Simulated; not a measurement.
A series of calculations on SiNH6F

Part 1: Relaxation

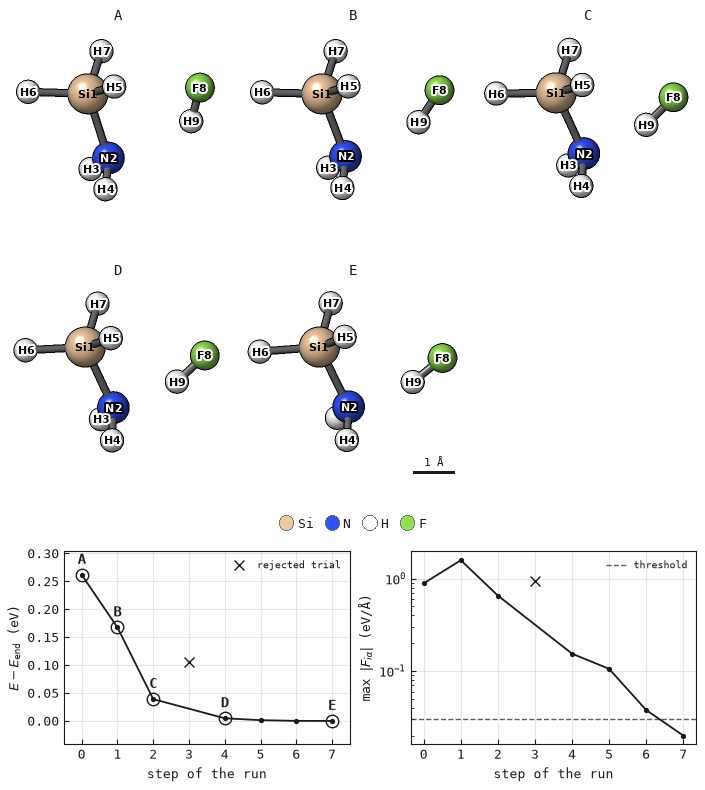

Frames of a relaxation of SiNH6F, marked on the history of the run. A ball-and-stick model, seen at a tilt.

The run was meant to prepare an end point of a later path (reaction) calculation, from a guessed geometry; whether the relaxed structure still is that end point isn't judged here.

Theory: RKS CAM-B3LYP/def2-SVP.

Input file:
```yaml
crystal:
  periodic: [false, false, false]
  atoms:
    - { symbol: Si, position_ang: [-0.075296, 0.147932, 0.17506] }
    - { symbol: "N", position_ang: [-0.018895, 0.040601, 1.966051] }
    - { symbol: H, position_ang: [-0.924792, 0.025076, 2.429432] }
    - { symbol: H, position_ang: [0.568272, 0.741273, 2.412312] }
    - { symbol: H, position_ang: [1.313169, 0.269603, -0.319447] }
    - { symbol: H, position_ang: [-0.822986, 1.364228, -0.272877] }
    - { symbol: H, position_ang: [-0.796697, -1.030593, -0.353383] }
    - { symbol: F, position_ang: [1.34458, -2.192882, 0.764912] }
    - { symbol: H, position_ang: [1.073646, -1.885437, 1.597239] }
basis:
  gaussian: { orbitals: def2-SVP }
hamiltonian:
  xc: cam_b3lyp
relax:
  f_tol: 0.03
  max_steps: 50
```

Run as
```bash
dft run input.yaml --threads 2 --pin off --max-ram 3072MiB --backend cpu --events-out ev --progress --plain --runs-dir out
```

**Describe the path.**

The energy falls by 0.262 eV in 6 accepted moves (7 points after the start). Largest force component: 0.89 eV/Å at the start, 0.02 eV/Å at the end. The line search rejected the trial step at point 3 of the run, counted from 0. The atom that moves furthest after the best rigid fit is F8 (0.47 Å). Largest moves by element: F 0.47 Å, H 0.37 Å, N 0.21 Å, Si 0.10 Å. Near-neighbour distances that change, for instance: Si1–N2 1.795 → 1.769 Å, F8–H9 0.928 → 0.953 Å, Si1–H6 1.496 → 1.492 Å. Cost: 11 s on 2 threads of Arm Neoverse V2, on a shared host, peak memory 0.15 GiB. From step 0 to 1: H9 moves most (0.20 Å), energy −0.094 eV. From step 1 to 2: F and H atoms move most (0.19 Å), energy −0.128 eV. From step 2 to 4: F8 moves most (0.10 Å), energy −0.034 eV. From step 4 to 7: F8 moves most (0.10 Å), energy −0.005 eV.

Limits of the set-up: the start holds two separate molecules, 2.2 Å apart at their closest, whose relative position is a soft coordinate and is computed without a dispersion correction.

Part 2: Relaxation

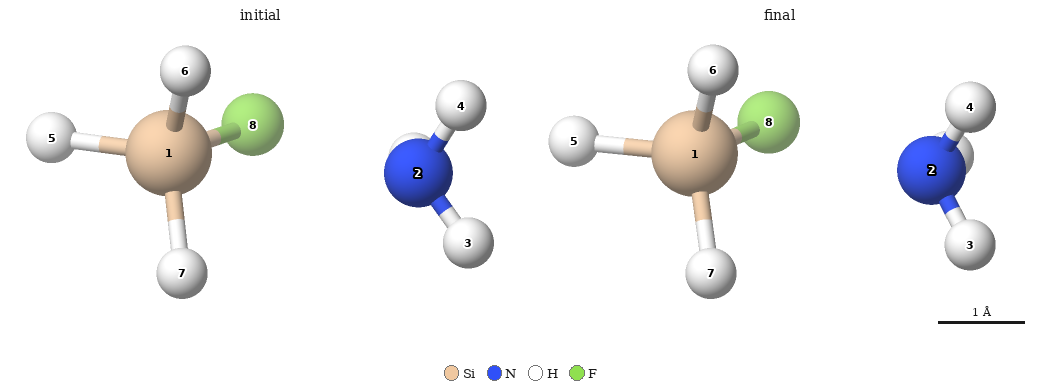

The structure of SiNH₆F before (left) and after (right) a relaxation, at one scale.

A ball-and-stick model, seen at a tilt.

The run was meant to prepare an end point of a later path (reaction) calculation, from a guessed geometry; whether the relaxed structure still is that end point isn't judged here.

The calculation used RKS CAM-B3LYP/def2-SVP.

Input
```yaml
crystal:
  periodic: [false, false, false]
  atoms:
    - { symbol: Si, position_ang: [0.394541, -0.22094, -0.483548] }
    - { symbol: "N", position_ang: [-0.231324, -0.216508, 2.468636] }
    - { symbol: H, position_ang: [-0.96339, -0.69456, 2.994918] }
    - { symbol: H, position_ang: [0.122413, 0.530009, 3.068757] }
    - { symbol: H, position_ang: [0.892958, -0.358558, -1.883854] }
    - { symbol: H, position_ang: [0.442618, 1.211425, -0.108185] }
    - { symbol: H, position_ang: [-0.967303, -0.801315, -0.409753] }
    - { symbol: F, position_ang: [1.422265, -1.082052, 0.413638] }
    - { symbol: H, position_ang: [0.548221, -0.8877, 2.338689] }
basis:
  gaussian: { orbitals: def2-SVP }
hamiltonian:
  xc: cam_b3lyp
relax:
  f_tol: 0.03
  max_steps: 50
```

Run as
```bash
dft run input.yaml --threads 2 --pin off --max-ram 3072MiB --backend cpu --events-out ev --progress --plain --runs-dir out
```

Summarise the run.

Answer. After 7 geometry steps the energy has fallen by 2.82 kJ/mol. Largest force component: 0.57 eV/Å at the start, 0.012 eV/Å at the end. The atom that moves furthest after the best rigid fit is H3 (0.22 Å). Largest moves by element: H 0.22 Å, N 0.11 Å, F 0.10 Å, Si 0.07 Å. Near-neighbour distances that change, for instance: Si1–F8 1.613 → 1.631 Å, N2–H9 1.037 → 1.020 Å.

Part 3: Path

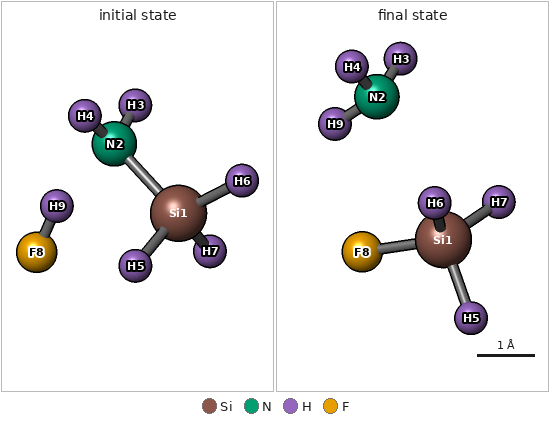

The two relaxed end points of a path for SiNH6F. The picture is a ball-and-stick view, seen at a tilt.

Theory: RKS CAM-B3LYP/def2-SVP.

Run with 9 movable images; climbing image; force threshold 0.03 eV/Å; iteration limit 60.

Start:
```xyz
9

Si   -0.1063    0.2133    0.1026
N     0.0739   -0.0910    1.8359
H    -0.7876   -0.2550    2.3546
H     0.6418    0.5797    2.3513
H     1.2579    0.3281   -0.4631
H    -0.8544    1.4716   -0.1868
H    -0.8572   -0.9297   -0.4666
F     1.3646   -2.2887    1.2295
H     0.9282   -1.5484    1.6419
```

End:
```xyz
9

Si    0.3671   -0.1564   -0.4125
N    -0.1435   -0.3181    2.3886
H    -0.9841   -0.7447    2.7768
H     0.0983    0.4691    2.9899
H     0.7604   -0.1682   -1.8537
H     0.4382    1.2463    0.0539
H    -0.9818   -0.7578   -0.3173
F     1.4959   -1.0908    0.3045
H     0.6105   -0.9997    2.4693
```

### What barrier does the band find between them, and by what path?

Forward barrier 0.61 eV, backward barrier 1.23 eV, with image 2 at the top; the reaction energy is −0.63 eV. Breaking: F8–H9 (0.95 → 1.23 at the top → 2.34 Å), Si1–N2 (1.77 → 1.88 at the top → 2.85 Å). Forming: N2–H9 (1.70 → 1.20 at the top → 1.02 Å), Si1–F8 (3.11 → 2.08 at the top → 1.63 Å). The band converged in 19 iterations, with a climbing image at the top. At the top, the vibrational analysis gives one imaginary mode (703i cm⁻¹), as a transition state must have.

Energies of the converged images:

```csv
image,path (Å),E (eV)
0,0.00,0.000
1,0.54,0.147
2,1.09,0.607
3,1.58,0.213
4,2.06,0.005
5,2.55,-0.094
6,3.03,-0.302
7,3.52,-0.528
8,4.01,-0.624
9,4.49,-0.628
10,4.98,-0.628
```

The geometry at the top of the path:

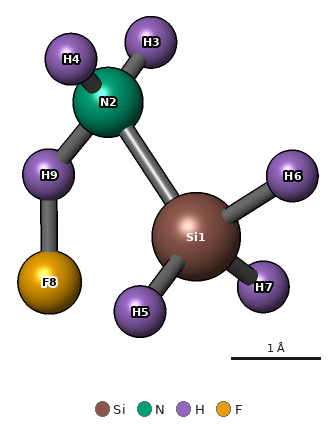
